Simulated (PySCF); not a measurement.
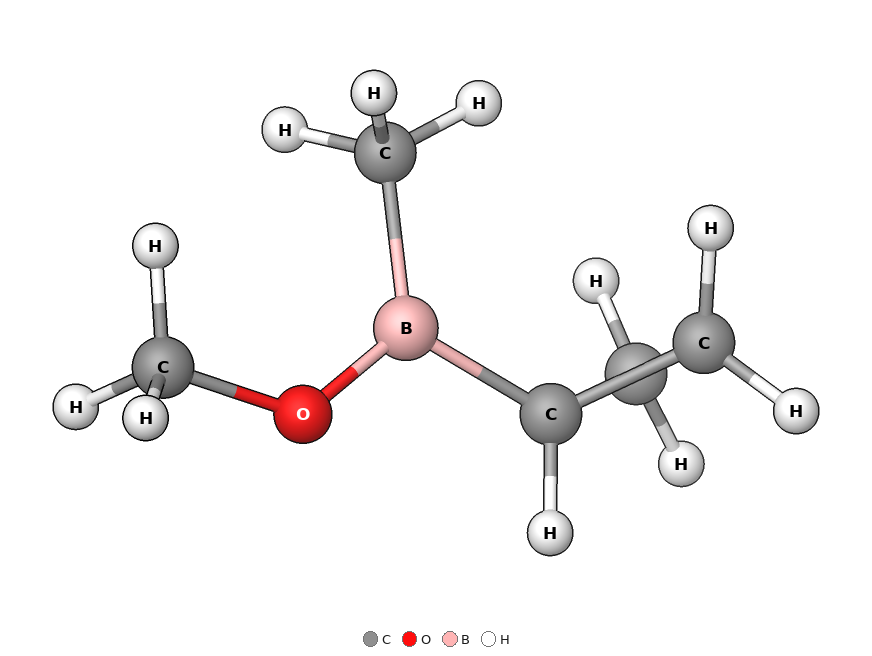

Computed geometry: GFN2-xTB optimisation. No frequency run is at hand to confirm it as a minimum. Properties computed with PBE0/def2-SVPD, gas phase (PySCF 2.14.0). Excitations: vertical, linear response.

Computed properties:

The species is C₅H₁₁BO (`COB(C)C1CC1`).
- dipole moment: 1.22 D
- HOMO energy (Kohn–Sham orbital): −7.83 eV
- LUMO energy (Kohn–Sham orbital): 0.50 eV
- HOMO–LUMO gap: 8.32 eV
- mean static polarisability: 76.4 bohr³
- lowest vertical singlet excitation: 6.74 eV
- its oscillator strength: 0.000
- brightest of the 8 lowest singlets: 7.54 eV
- its oscillator strength: 0.20

The geometry is semi-empirical. Around B such bond lengths and angles can be off by a tenth of an ångström or more and by several degrees, and values that hang on the shape move with them.

The TDDFT PBE0/def2-SVPD run behind this (18 atoms in its input) took 75 s of wall time on one thread of Arm Neoverse N1, with a peak memory of 0.87 GiB. The host was shared with other jobs.
